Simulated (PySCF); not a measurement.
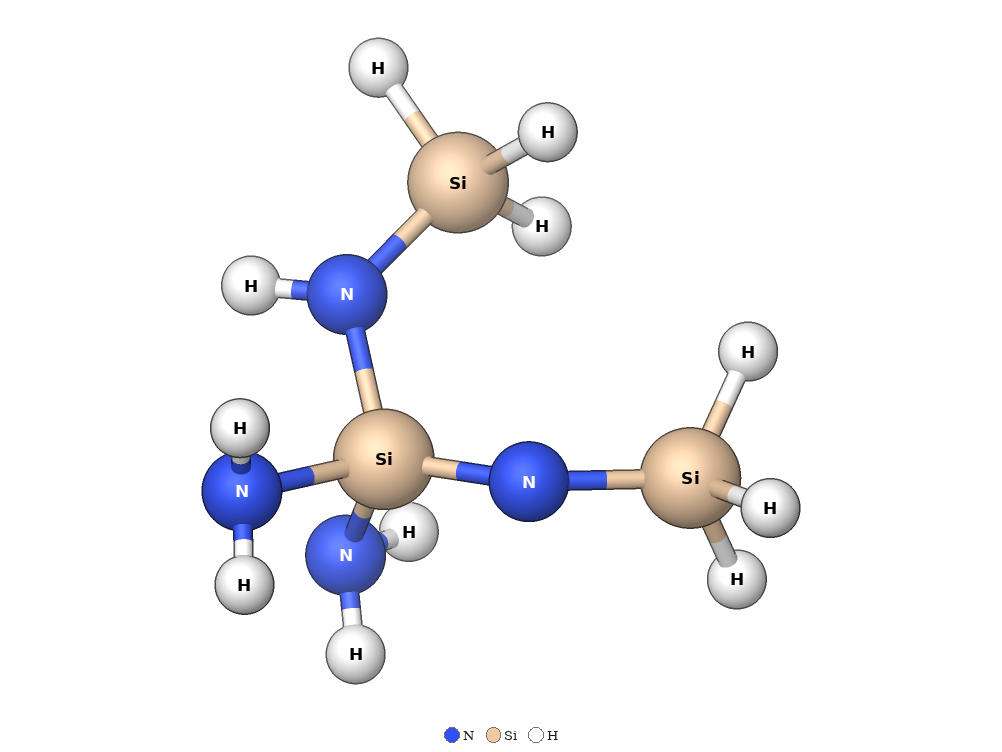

State: charge −1, singlet. Computed geometry: GFN2-xTB optimisation. No frequency run is at hand to confirm it as a minimum. Properties computed with PBE0/def2-SVPD, gas phase (PySCF 2.14.0).

Computed properties:

The species is H11N4Si3(-) (`N[Si](N)([N-][SiH3])N[SiH3]`).
- HOMO energy (Kohn–Sham orbital): −1.71 eV
- mean static polarisability: 122.6 bohr³

The geometry is semi-empirical. Around Si such bond lengths and angles can be off by a tenth of an ångström or more and by several degrees, and values that hang on the shape move with them.

Run time: a run of the TDDFT PBE0/def2-SVPD calculation behind this (18 atoms in its input) took 58 s on one thread of Intel Xeon, with a peak memory of 0.95 GiB. The host was shared with other jobs.
